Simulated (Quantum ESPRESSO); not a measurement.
# Tuning the work function of Al(100), part 4 of 8

Wanted: work-function changes of Al(100) along a row of adsorbates.

Quantum ESPRESSO 7.5; plane-wave DFT, PBE, GBRV ultrasoft pseudopotentials.

So far. Step 4 (Projections on atomic orbitals, clean face): The atomic orbitals miss 1.5 % of the occupied states; for empty states the projections can miss much more. Step 5 (Relaxation with pw.x, H overlayer):  On the free atoms the largest force ends at 0.025 eV/Å.

### Step 6. Self-consistent run, H overlayer

H.esm.in

```
&control
  prefix = 'H.esm'
  outdir = './out'
  pseudo_dir = './pseudo'
  calculation = 'scf'
  tprnfor = .true.
/
&system
  ibrav = 0
  nat = 6
  ntyp = 2
  ecutwfc = 40
  ecutrho = 200
  occupations = 'smearing'
  smearing = 'mv'
  degauss = 0.02
  assume_isolated = 'esm'
  esm_bc = 'bc1'
/
&electrons
  conv_thr = 1e-07
  mixing_beta = 0.4
  electron_maxstep = 120
  mixing_mode = 'local-TF'
/
ATOMIC_SPECIES
  Al  26.9815  al_pbe_v1.uspp.F.UPF
  H   1.0080  h_pbe_v1.4.uspp.F.UPF
CELL_PARAMETERS angstrom
  2.86378246380552 0.00000000000000 0.00000000000000
  0.00000000000000 2.86378246380552 0.00000000000000
  0.00000000000000 0.00000000000000 27.10000000000000
ATOMIC_POSITIONS crystal
  Al  0.000000000000 0.000000000000 -0.162803880600
  Al  0.500000000000 0.500000000000 -0.088080633300
  Al  0.000000000000 0.000000000000 -0.013357386100
  Al  0.500000000000 0.500000000000 0.060204509300
  Al  0.000000000000 0.000000000000 0.136093873400
  H   0.500000000000 0.500000000000 0.162803880600
K_POINTS automatic
  8 8 1 0 0 0
```

On the command line:

```
> OMP_NUM_THREADS=1 mpirun -n 2 pw.x -nk 2 -in H.esm.in > H.esm.out
```

Output:

```text
[banner, memory and clock lines left out]
Program PWSCF v.7.5 starts
[citation notice left out]

[...]
Message from routine setup:
[...]
bravais-lattice index     =            0
     lattice parameter (alat)  =       5.4118  a.u.
     unit-cell volume          =    1499.8435 (a.u.)^3
     number of atoms/cell      =            6
     number of atomic types    =            2
     number of electrons       =        16.00
     number of Kohn-Sham states=           12
     kinetic-energy cutoff     =      40.0000  Ry
     charge density cutoff     =     200.0000  Ry
     scf convergence threshold =      1.0E-07
     mixing beta               =       0.4000
     number of iterations used =            8  local-TF  mixing
     Exchange-correlation=  SLA  PW   PBX  PBC
                           (   1   4   3   4   0   0   0)

     Effective Screening Medium Method
     Boundary Conditions: Vacuum-Slab-Vacuum
     total charge in unit cell        =   0.0000
     grid points for fit at edges     =        4

[...]
PseudoPot. # 1 for Al read from file:
     ./pseudo/al_pbe_v1.uspp.F.UPF
     Pseudo is Ultrasoft + core correction, Zval =  3.0
     Generated by new atomic code, or converted to UPF format
     Using radial grid of  893 points,  3 beta functions with:
                l(1) =   0
                l(2) =   1
                l(3) =   2
     Q(r) pseudized with  8 coefficients,  rinner =    0.900   0.900   0.900
                                                       0.900   0.900

     PseudoPot. # 2 for H  read from file:
     ./pseudo/h_pbe_v1.4.uspp.F.UPF
     Pseudo is Ultrasoft, Zval =  1.0
     Generated by new atomic code, or converted to UPF format
     Using radial grid of  615 points,  2 beta functions with:
                l(1) =   0
                l(2) =   0
     Q(r) pseudized with  8 coefficients,  rinner =    0.700

     atomic species   valence    mass     pseudopotential
     Al                3.00    26.98150     Al( 1.00)
     H                 1.00     1.00800     H ( 1.00)

      8 Sym. Ops. (no inversion) found

[...]
number of k points=    15  Marzari-Vanderbilt smearing, width (Ry)=  0.0200
[...]
Dense  grid:    71623 G-vectors     FFT dimensions: (  25,  25, 240)

     Smooth grid:    51267 G-vectors     FFT dimensions: (  24,  24, 216)

     Initial potential from superposition of free atoms

     starting charge      15.9877, renormalised to      16.0000

     negative rho (up, down):  2.241E-04 0.000E+00
     Starting wfcs are   21 randomized atomic wfcs

     per-process dynamical memory:    53.1 Mb

     Self-consistent Calculation

     iteration #  1     ecut=    40.00 Ry     beta= 0.40
     Davidson diagonalization with overlap
     ethr =  1.00E-02,  avg # of iterations =  3.7

     negative rho (up, down):  1.467E-05 0.000E+00

     total energy              =     -34.45160235 Ry
     estimated scf accuracy    <       0.18388249 Ry

     iteration #  2     ecut=    40.00 Ry     beta= 0.40
[...]
negative rho (up, down):  1.264E-06 0.000E+00

[...]
total energy              =     -34.59291475 Ry
     estimated scf accuracy    <       0.18140569 Ry

     iteration #  3     ecut=    40.00 Ry     beta= 0.40
[...]
negative rho (up, down):  1.104E-08 0.000E+00

[...]
total energy              =     -34.57490312 Ry
     estimated scf accuracy    <       0.14316904 Ry

     iteration #  4     ecut=    40.00 Ry     beta= 0.40
[...]
negative rho (up, down):  4.083E-05 0.000E+00

[...]
total energy              =     -34.57898626 Ry
     estimated scf accuracy    <       0.03019808 Ry

     iteration #  5     ecut=    40.00 Ry     beta= 0.40
[...]
total energy              =     -34.59201353 Ry
     estimated scf accuracy    <       0.00738641 Ry

     iteration #  6     ecut=    40.00 Ry     beta= 0.40
[...]
total energy              =     -34.59817740 Ry
     estimated scf accuracy    <       0.00731817 Ry

[...]
iteration # 26     ecut=    40.00 Ry     beta= 0.40
[...]
negative rho (up, down):  3.161E-04 0.000E+00

[...]
total energy              =     -34.59653105 Ry
     estimated scf accuracy    <       0.00000027 Ry

     iteration # 27     ecut=    40.00 Ry     beta= 0.40
[...]
negative rho (up, down):  2.866E-04 0.000E+00

[...]
total energy              =     -34.59652915 Ry
     estimated scf accuracy    <       0.00000011 Ry

     iteration # 28     ecut=    40.00 Ry     beta= 0.40
[...]
negative rho (up, down):  2.960E-04 0.000E+00

[...]
total energy              =     -34.59653129 Ry
     estimated scf accuracy    <       0.00000015 Ry

     iteration # 29     ecut=    40.00 Ry     beta= 0.40
[...]
negative rho (up, down):  2.857E-04 0.000E+00

[...]
End of self-consistent calculation

          k = 0.0000 0.0000 0.0000 (  6479 PWs)   bands (ev):

   -15.0310 -14.3241 -13.0772 -11.1787  -8.8589  -6.6430  -3.3428  -1.3098
    -0.4253   0.1826   0.3999   1.6901

          k = 0.0000 0.1250 0.0000 (  6455 PWs)   bands (ev):

   -14.7509 -14.0464 -12.8022 -10.9073  -8.5937  -6.3815  -3.0890  -1.7826
    -1.2564  -0.8525  -0.2100   0.0662

[...]
the Fermi energy is    -4.0790 ev

!    total energy              =     -34.59653180 Ry
     estimated scf accuracy    <       0.00000004 Ry
     smearing contrib. (-TS)   =      -0.00159042 Ry
     internal energy E=F+TS    =     -34.59494138 Ry

     The total energy is F=E-TS. E is the sum of the following terms:
     one-electron contribution =     747.83283975 Ry
     hartree contribution      =    -372.96664453 Ry
     xc contribution           =     -21.95905843 Ry
     ewald contribution        =    -387.50207817 Ry

     convergence has been achieved in  29 iterations

     negative rho (up, down):  2.857E-04 0.000E+00

     Forces acting on atoms (cartesian axes, Ry/au):

     atom    1 type  1   force =     0.00000000    0.00000000   -0.00212518
     atom    2 type  1   force =     0.00000000    0.00000000    0.00564364
     atom    3 type  1   force =     0.00000000    0.00000000   -0.00415382
     atom    4 type  1   force =     0.00000000    0.00000000    0.00056773
     atom    5 type  1   force =     0.00000000    0.00000000   -0.00089376
     atom    6 type  2   force =     0.00000000    0.00000000    0.00101181

     Total force =     0.007468     Total SCF correction =     0.000328

[...]
```

It took 37 s on 2 MPI ranks of Intel Xeon Platinum 8375C at 2.90GHz (Ice Lake), shared host; peak memory 0.26 GiB; 74 s of CPU time.

This step gave:

| Property | Result |
| --- | --- |
| free energy | -470.7098 eV |
| Fermi energy | -4.079 eV |
| vacuum line at the lower end of the cell, over the Fermi level | 4.248 eV |
| vacuum line at the upper end of the cell, over the Fermi level | 3.910 eV |

The potential energy, planar mean oscillates, so the rows of the table below give means over windows of 2.03 Å about each position, cut where the curve ends. Its maxima inside the range that stand out by 2 % of the span (Å: eV): -3.4: -2.00, -1.4: -1.93, 0.7: -2.23, 2.7: -1.75. Its minima: -4.4: -11.8, -2.4: -12.0, -0.3: -12.0, 1.6: -12.0, 3.7: -12.4.

Electrostatic potential energy of an electron; zero at the Fermi level. The potential energy, planar mean by z; means over each step:

| z (Å) | potential energy, planar mean (eV) |
| --- | --- |
| -12.54 | 4.25 |
| -10.51 | 4.25 |
| -8.48 | 4.24 |
| -6.45 | 3.53 |
| -4.42 | -6.31 |
| -2.39 | -6.72 |
| -0.36 | -6.74 |
| 1.67 | -6.73 |
| 3.70 | -7.27 |
| 5.73 | 3.04 |
| 7.76 | 3.91 |
| 9.79 | 3.91 |
| 11.82 | 3.91 |

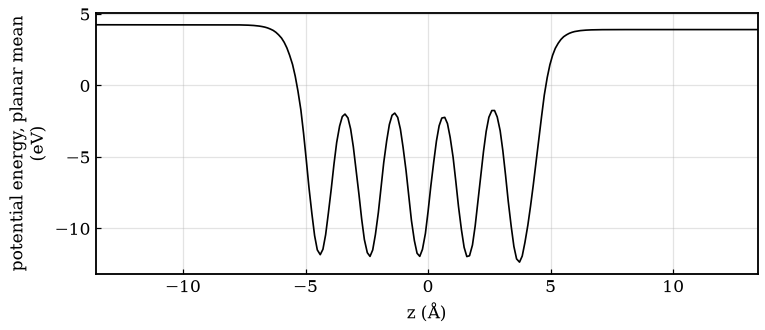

Potential energy, planar mean against z.

The covered face stands at 3.91 eV against 4.20 eV when clean.

Inside the slab this potential holds the local part of the pseudopotentials, which can be repulsive at the nuclei; only its value in the vacuum has a meaning of its own.

### Step 7. Projections on atomic orbitals, H overlayer

H.pdos.in

```
&projwfc
  prefix = 'H.esm'
  outdir = './out'
  filpdos = 'H.pdos'
  Emin = -12.079
  Emax = -0.079
  DeltaE = 0.1
  ngauss = 0
  degauss = 0.01
/
```

On the command line:

```
> OMP_NUM_THREADS=1 mpirun -n 2 projwfc.x -in H.pdos.in > H.pdos.out
```

Output:

```text
[banner, memory and clock lines left out]
Program PROJWFC v.7.5 starts

          URL

     ./out/H.esm.save/

     IMPORTANT: XC functional enforced from input :
     Exchange-correlation= PBE
                           (   1   4   3   4   0   0   0)
     Any further DFT definition will be discarded
     Please, verify this is what you really want

     negative rho (up, down):  2.857E-04 0.000E+00

     Gaussian broadening (read from input): ngauss,degauss=   0    0.010000

     Calling projwave ....

  Problem Sizes
  natomwfc =           21
  nbnd     =           12
  nkstot   =           15
  npwx     =         3298
  nkb      =           47

     Atomic states used for projection
     (read from pseudopotential files):

     state #   1: atom   1 (Al ), wfc  1 (l=0 m= 1)
     state #   2: atom   1 (Al ), wfc  2 (l=1 m= 1)
     state #   3: atom   1 (Al ), wfc  2 (l=1 m= 2)
     state #   4: atom   1 (Al ), wfc  2 (l=1 m= 3)
     state #   5: atom   2 (Al ), wfc  1 (l=0 m= 1)
     state #   6: atom   2 (Al ), wfc  2 (l=1 m= 1)
     state #   7: atom   2 (Al ), wfc  2 (l=1 m= 2)
     state #   8: atom   2 (Al ), wfc  2 (l=1 m= 3)
     state #   9: atom   3 (Al ), wfc  1 (l=0 m= 1)
     state #  10: atom   3 (Al ), wfc  2 (l=1 m= 1)
     state #  11: atom   3 (Al ), wfc  2 (l=1 m= 2)
     state #  12: atom   3 (Al ), wfc  2 (l=1 m= 3)
     state #  13: atom   4 (Al ), wfc  1 (l=0 m= 1)
     state #  14: atom   4 (Al ), wfc  2 (l=1 m= 1)
     state #  15: atom   4 (Al ), wfc  2 (l=1 m= 2)
     state #  16: atom   4 (Al ), wfc  2 (l=1 m= 3)
     state #  17: atom   5 (Al ), wfc  1 (l=0 m= 1)
     state #  18: atom   5 (Al ), wfc  2 (l=1 m= 1)
     state #  19: atom   5 (Al ), wfc  2 (l=1 m= 2)
     state #  20: atom   5 (Al ), wfc  2 (l=1 m= 3)
     state #  21: atom   6 (H  ), wfc  1 (l=0 m= 1)

[... projections of each state ...]
Lowdin Charges:

     Atom #   1: total charge =   2.9531, s =  1.0995,
     Atom #   1: total charge =   2.9531, p =  1.8536, pz=  0.5717, px=  0.6410, py=  0.6410,
     Atom #   2: total charge =   2.9571, s =  0.9426,
     Atom #   2: total charge =   2.9571, p =  2.0145, pz=  0.6636, px=  0.6754, py=  0.6754,
     Atom #   3: total charge =   2.9604, s =  0.9132,
     Atom #   3: total charge =   2.9604, p =  2.0472, pz=  0.6849, px=  0.6811, py=  0.6811,
     Atom #   4: total charge =   2.9633, s =  0.9157,
     Atom #   4: total charge =   2.9633, p =  2.0475, pz=  0.6851, px=  0.6812, py=  0.6812,
     Atom #   5: total charge =   2.8286, s =  1.0554,
     Atom #   5: total charge =   2.8286, p =  1.7733, pz=  0.5491, px=  0.6121, py=  0.6121,
     Atom #   6: total charge =   1.0905, s =  1.0905,
     Atom #   6: total charge =   1.0905, p =  0.0000, pz=  0.0000, px=  0.0000, py=  0.0000,
     Spilling Parameter:   0.0154

Note: The following floating-point exceptions are signalling: IEEE_DIVIDE_BY_ZERO IEEE_UNDERFLOW_FLAG IEEE_DENORMAL
Note: The following floating-point exceptions are signalling: IEEE_DIVIDE_BY_ZERO IEEE_UNDERFLOW_FLAG IEEE_DENORMAL
```

The job ended after 1.4 s (2 MPI ranks; peak memory 0.09 GiB).

Numbers from this step:

| Quantity | Value |
| --- | --- |
| spilling of the projection | 0.0154 |

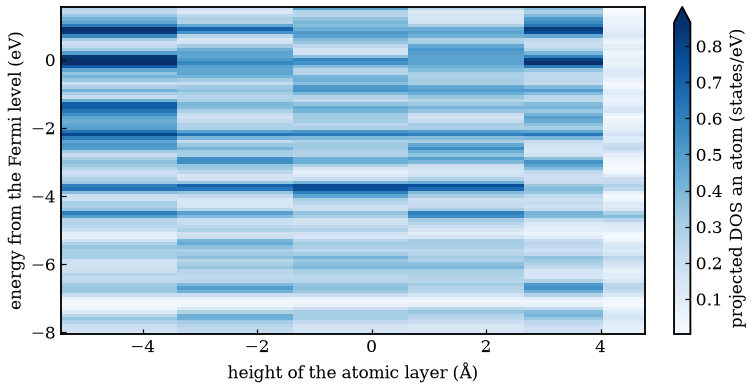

Projected DOS an atom over height of the atomic layer and energy from the Fermi level. Columns are the atomic layers from the bottom up.

The atomic orbitals miss 1.5 % of the occupied states; for empty states the projections can miss much more.

(Part 4 of 8 ends here.)

[Logs are printed without paths, hosts, clocks, repeated set-up lines and the standing remarks that a program may print on its own settings, such as how far it seeks lower states.]

[Hosts, paths, dates, database ids (printed as entryN), source tags and the programs' standing remarks are cut or masked in the printed files.]

[Maps of the electrostatic potential energy from the unnamed code leave out the sawtooth potential of an applied field or a dipole correction, so their vacuum need not be flat; planar profiles and work functions include it.]
